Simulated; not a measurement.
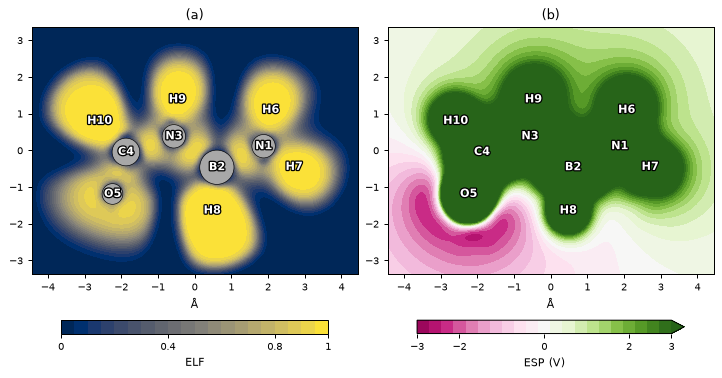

Figure 1: CH5BN2O (SMILES NBNC=O). (a) electron localisation function; (b) electrostatic potential on the molecular plane. Grey discs cover the atomic cores in the ELF map.

Geometry: PBE0-D4/def2-TZVP.

Level of theory: RKS PBE0-D4/def2-TZVPP.

The calculation's input:

```
crystal:
  periodic: [false, false, false]
  atoms:
    - {symbol: N, position_ang: [-0.112520, 1.077306, 1.535670]}
    - {symbol: B, position_ang: [-0.504477, 0.199119, 0.523013]}
    - {symbol: N, position_ang: [0.442859, -0.210135, -0.486152]}
    - {symbol: C, position_ang: [0.194448, -1.063307, -1.532676]}
    - {symbol: O, position_ang: [-0.852938, -1.602680, -1.768327]}
    - {symbol: H, position_ang: [0.807685, 1.470441, 1.635564]}
    - {symbol: H, position_ang: [-0.753900, 1.375669, 2.247724]}
    - {symbol: H, position_ang: [-1.617056, -0.216806, 0.483907]}
    - {symbol: H, position_ang: [1.390635, 0.135920, -0.466030]}
    - {symbol: H, position_ang: [1.088265, -1.216629, -2.169691]}
basis:
  gaussian: {orbitals: def2-TZVPP}
hamiltonian: {xc: pbe0, dispersion: d4}
output: {orbitals: {seedname: orbitals}}
```

Command:

```sh
dft run in.yaml --threads 2 --pin off --events-out ev --progress --plain --max-ram 4352MiB
```

Interpret the plot.

- Atoms in the plane: N, B, C, O and H.
- C–O (1.20 Å): the ELF peaks at about 0.85 between the atoms; a short, multiple covalent bond.
- C–N (1.37 Å): the ELF peaks at about 0.90 between the atoms, as expected for a covalent bond.
- B–N (1.40 Å): the ELF peaks at about 0.95 between the atoms; a polar covalent bond.
- N–H (1.00 Å): the ELF climbs to about 1 towards the hydrogen, as it does in any bond to H: an ordinary covalent bond to hydrogen.
- B–N (1.44 Å): the ELF peaks at about 0.95 between the atoms: a polar covalent bond.
- The ELF also peaks beside O5, away from the bonds: lone-pair regions.
- Outside the dense part of the molecule the potential is most negative (−2.6 V) near O5.

Time and hardware: the PBE0-D4/def2-TZVPP single point behind this (10 atoms in its input) took 5.5 s of wall time on 2 threads of Arm Neoverse N1. The host was shared, and the program was a development build.
